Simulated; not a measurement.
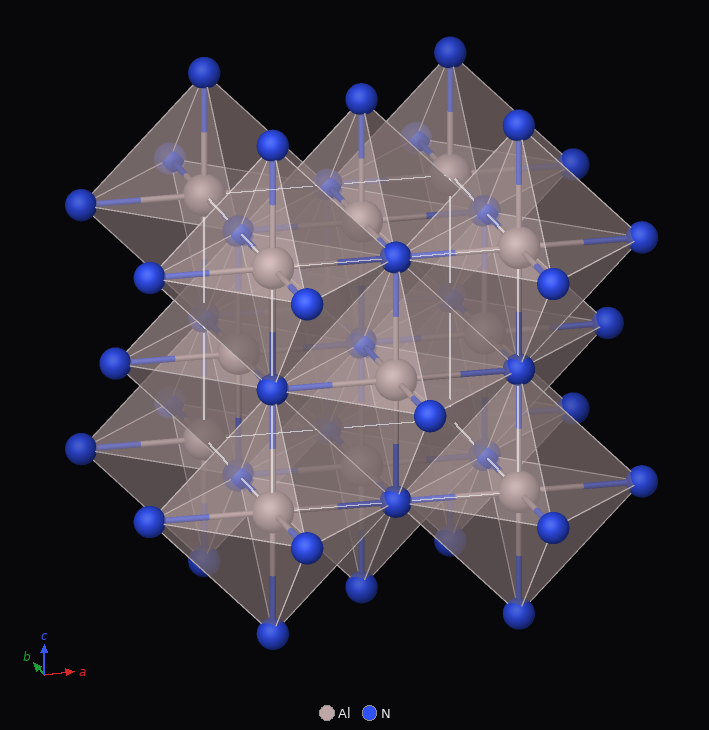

This polyhedral model is shown from a general direction. The frame is the conventional unit cell; atoms at its boundary are shown with their periodic copies. Some atoms of the next cells are drawn as well.

AlN, space group Fm-3m (No. 225), a = 4.12 Å, b = 4.12 Å, c = 4.12 Å, α = 90.00°, β = 90.00°, γ = 90.00°.

Run with DFT, r2SCAN, plane waves, PAW and these settings: an energy cutoff of 500 eV, k-points about 0.26 Å⁻¹ apart, no spin polarisation.

Q: Is it conducting or gapped at this level?

A: An insulator at this level, with a gap of 4.93 eV, indirect; the smallest direct gap is 5.66 eV.

Q: State the electronic part of the dielectric constant.

A: ε∞ averages 4.9.

It goes back to a structure type filled with these elements by a generator (whether the compound takes this form wasn't checked). The cell was then strained or its atoms displaced on purpose. A calculation with the program used it as input.

Time and hardware: the run behind this (2 atoms in its input) needed 14 s of wall time on 2 threads of AMD EPYC 7R13 (Zen 3), with a peak memory of 0.69 GiB. The host was shared, so the time is rough. The program was a development build.
